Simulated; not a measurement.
A series of calculations on CH$_{8}$BN

### Relaxation

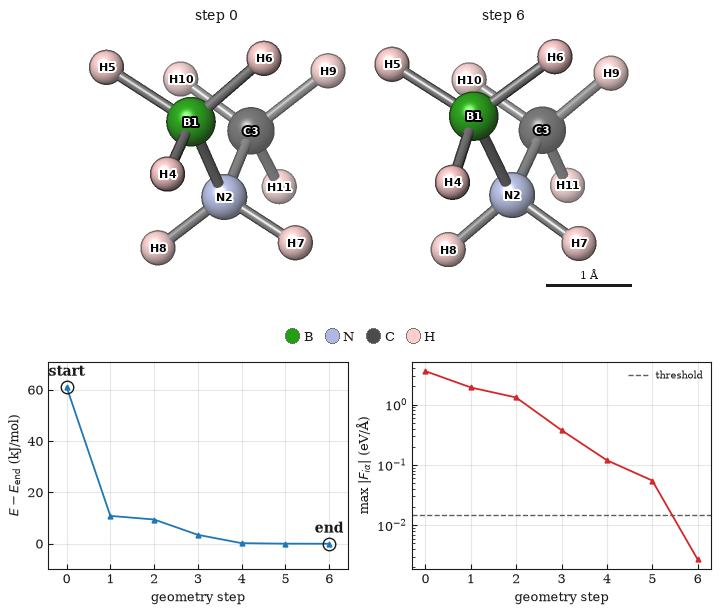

First and last geometry of a relaxation of CH8BN, with the history of the run. The picture is a ball-and-stick view, seen from a free direction.

The run was meant to prepare an end point of a later path (torsion) calculation, from a guessed geometry; whether the relaxed structure still is that end point isn't judged here.

Method: RKS r2SCAN/6-31G*.

The input:
```yaml
crystal:
  periodic: [false, false, false]
  atoms:
    - { symbol: B, position_ang: [-0.7664, 0.9123, -0.1772] }
    - { symbol: "N", position_ang: [-0.3861, -0.5039, 0.0655] }
    - { symbol: C, position_ang: [1.0428, -0.6197, 0.1195] }
    - { symbol: H, position_ang: [-1.9305, 1.0283, -0.241] }
    - { symbol: H, position_ang: [-0.369, 1.3369, -1.2444] }
    - { symbol: H, position_ang: [-0.4333, 1.678, 0.6934] }
    - { symbol: H, position_ang: [-0.768, -0.8245, 0.9747] }
    - { symbol: H, position_ang: [-0.702, -1.0876, -0.7158] }
    - { symbol: H, position_ang: [1.4893, 0.0084, 1.0094] }
    - { symbol: H, position_ang: [1.5456, -0.3041, -0.8023] }
    - { symbol: H, position_ang: [1.3432, -1.6811, 0.3389] }
basis:
  gaussian: { orbitals: "6-31G*" }
hamiltonian:
  xc: r2scan
relax:
  f_tol: 0.015
  max_steps: 40
output:
  orbitals: {}
```

Command:
```bash
dft run input.yaml --threads 1 --pin off --max-ram 2048MiB --backend cpu --events-out ev --progress --plain --runs-dir out
```

**Read the history and describe the run.**

It converged. The largest move after the best rigid fit is that of B1, 0.15 Å. By element the largest moves are B 0.15 Å, H 0.12 Å, C 0.09 Å, N 0.03 Å. Some distances before and after: B1–N2 1.486 → 1.644 Å, C3–H9 1.177 → 1.092 Å, N2–C3 1.435 → 1.480 Å, B1–H4 1.172 → 1.216 Å. Among the angles between lasting bonds that change: N2–B1–H6 114.6° → 104.9°, H4–B1–H5 104.0° → 113.7°, H4–B1–H6 104.5° → 113.7°. Over 6 geometry steps the energy falls by 61.2 kJ/mol. Largest force component: 3.6 eV/Å at the start, 0.0027 eV/Å at the end. Cost: 12 s on 1 thread of Intel(R) Xeon(R) 6975P-C (Granite Rapids), on a shared host, peak memory 0.16 GiB.

### Relaxation

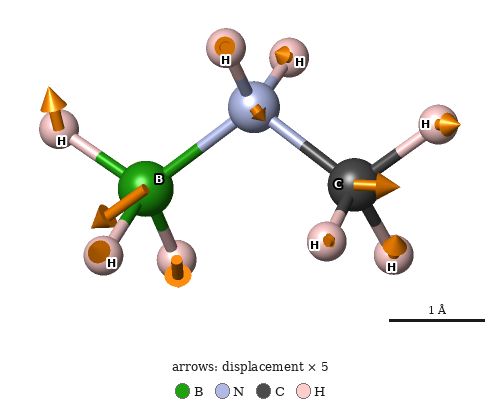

A relaxation of CH8BN. The starting structure is drawn; orange arrows show the displacements, magnified 5 times. The two geometries are superimposed by the best rigid fit.

A ball-and-stick model, seen at a tilt.

The run was meant to prepare an end point of a later path (torsion) calculation, from a guessed geometry; whether the relaxed structure still is that end point isn't judged here.

Level of theory: RKS r2SCAN/6-31G* in the program. Set-up: no spin polarisation; force threshold 0.015 eV/Å; at most 40 steps.

> Atoms of which element are displaced furthest, and by how much?

Boron: up to 0.16 Å, against 0.11 Å for hydrogen.

> What did the optimiser do to the structure, and how much energy did it gain?

Over 6 geometry steps the energy falls by 60.9 kJ/mol. Largest force component: 3.7 eV/Å at the start, 0.0081 eV/Å at the end. The B atom moves most after the best rigid fit: 0.16 Å. Largest moves by element: B 0.16 Å, H 0.11 Å, C 0.10 Å, N 0.04 Å. Some distances before and after: B–N 1.486 → 1.644 Å, C–H 1.177 → 1.092 Å, C–N 1.435 → 1.480 Å, B–H 1.172 → 1.216 Å. Bond angles that change, for instance: N–B–H 114.6° → 104.9°, H–B–H 104.0° → 113.7°, H–B–H 104.5° → 113.6°.

### Path

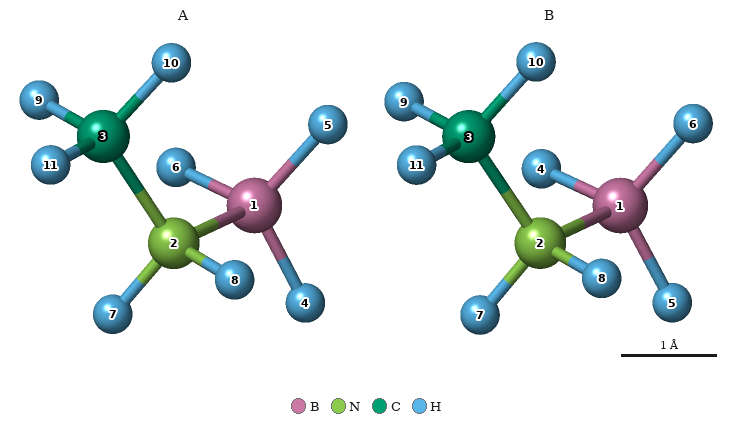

The two relaxed end points of a path for CH$_{8}$BN. Style: ball-and-stick. Shown from a free direction.

Computed with an electronic-structure code, RKS r2SCAN/6-31G*.

Set-up: 5 movable images; climbing image; force threshold 0.05 eV/Å; iteration limit 60.

Start:
```xyz
11

B    -0.8326    1.0471   -0.2076
N    -0.3533   -0.5003    0.0711
C     1.1154   -0.6656    0.1561
H    -2.0465    0.9950   -0.2462
H    -0.3228    1.3454   -1.2706
H    -0.4010    1.6826    0.7350
H    -0.7877   -0.8226    0.9373
H    -0.7251   -1.0931   -0.6726
H     1.4759   -0.0214    0.9607
H     1.5439   -0.3165   -0.7857
H     1.3995   -1.7076    0.3432
```

End:
```xyz
11

B    -0.8225    1.0456   -0.2519
N    -0.2945   -0.5094   -0.1830
C     1.0596   -0.6565    0.3965
H    -0.8237    1.4261    0.9029
H    -1.9317    0.9764   -0.7444
H    -0.0117    1.6198   -0.9529
H    -0.9641   -1.0553    0.3617
H    -0.3100   -0.8990   -1.1270
H     1.0378   -0.2348    1.4035
H     1.7475   -0.0654   -0.2116
H     1.3789   -1.7044    0.4269
```

What barrier does the band find between them, and by what path?

Answer. The two ends have the same energy, and the highest point, image 3, lies 0.119 eV above the start. The motion is a rotation about the B1–N2 bond by about 120°. No bond forms or breaks between the ends. The band is converged.

Energies of the converged images:

| image | path (Å) | E (eV) |
| --- | --- | --- |
| 0 | 0.00 | 0.000 |
| 1 | 0.60 | 0.028 |
| 2 | 1.20 | 0.089 |
| 3 | 1.81 | 0.119 |
| 4 | 2.41 | 0.088 |
| 5 | 3.01 | 0.028 |
| 6 | 3.61 | 0.000 |

The geometry at the top of the path:

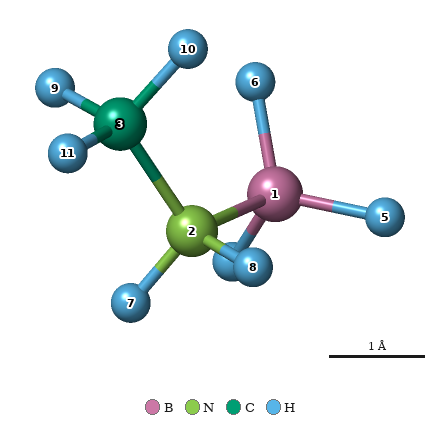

Cost: 51 s on 1 thread of Intel(R) Xeon(R) 6975P-C (Granite Rapids) (shared host), peak memory 0.22 GiB.
